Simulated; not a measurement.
**C$_{3}$H$_{9}$NSn (SMILES C[CH](C)[Sn][NH2]): density, localisation and related maps**

| atom | x (Å) | y (Å) | z (Å) |
| --- | --- | --- | --- |
| C | -0.6947 | 0.0211 | 1.3542 |
| C | 0.1086 | -0.8351 | 0.3865 |
| C | 1.4936 | -0.2564 | 0.1369 |
| Sn | -0.9880 | -1.1434 | -1.5198 |
| N | -1.0033 | 0.8180 | -1.9789 |
| H | -0.8707 | 1.0257 | 0.9564 |
| H | -1.6749 | -0.4109 | 1.5802 |
| H | -0.1694 | 0.1434 | 2.3106 |
| H | 0.2201 | -1.8379 | 0.8153 |
| H | 2.0526 | -0.1385 | 1.0746 |
| H | 2.0993 | -0.8895 | -0.5195 |
| H | 1.4413 | 0.7325 | -0.3297 |
| H | -1.4238 | 1.1848 | -2.8180 |
| H | -0.6035 | 1.5570 | -1.4200 |

Geometry: PBE0-D4/def2-TZVP; core potentials replace the inner electrons of Sn.

Level of theory: RKS PBE0-D4/def2-TZVPP.

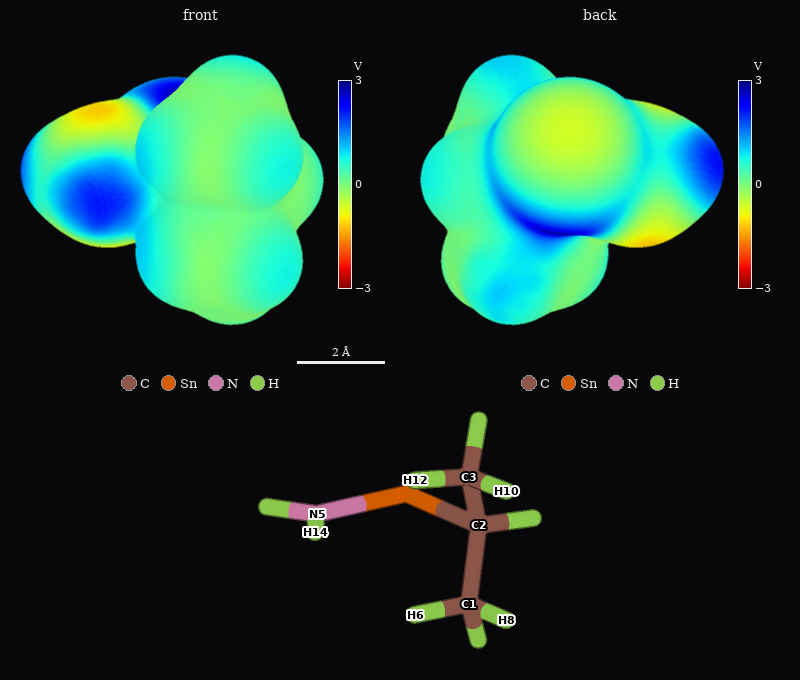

Figure 1. The molecular electrostatic potential painted on the density surface at 0.004 e/bohr³, seen from the front and from behind; red is negative and blue positive. The bare structure is drawn below in the same view.

**Where is the surface potential most negative and most positive?**

The most negative region (about −1.1 V) lies over N5, the most positive (about +2.7 V) over Sn4. N5 is a likely acceptor of a hydrogen bond.

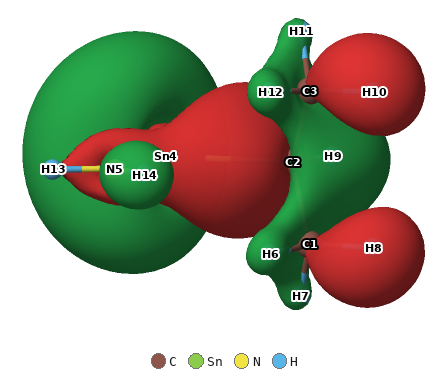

Figure 2. One frontier orbital at ±0.06 Å⁻³ᐟ² (green and red are the two phases), seen across its widest extent.

**Which orbital is it: HOMO or LUMO?**

The HOMO, at −5.79 eV. By Hirshfeld shares it lies mainly on Sn4 (about 55 %) and C2 (about 25 %).

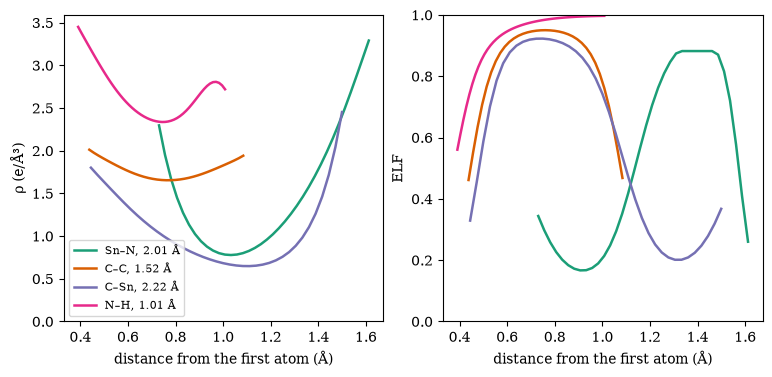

Figure 3. Electron density and ELF along straight lines between neighbouring atoms. The curves leave out the atomic cores.

**What can be read from the curves?**

Sn–N (2.01 Å): ρ at the midpoint is about 0.78 e/Å³; the ELF peaks at about 0.90 in the valence shell of N, 0.7 Å from its nucleus, and drops to about 0.15 between the two atoms.
C–C (1.52 Å): ρ is about 1.7 e/Å³ halfway; the ELF peaks at about 0.95 between the atoms, as expected for a covalent bond.
C–Sn (2.22 Å): ρ is about 0.65 e/Å³ halfway; the ELF peaks at about 0.90 in the valence shell of C, 0.7 Å from its nucleus, and drops to about 0.20 between the two atoms.
N–H (1.01 Å): ρ is about 2.9 e/Å³ halfway; the ELF climbs to about 1 towards the hydrogen, as it does in any bond to H: a covalent bond by its length.

A run of the PBE0-D4/def2-TZVPP single point behind this (14 atoms in its input) took 5.5 s of wall time on 4 threads of Arm Neoverse V2. Command: `dft run in.yaml --threads 4 --pin off --events-out ev --progress --plain --max-ram 11315MiB`. The host was shared, and the program was a development build.
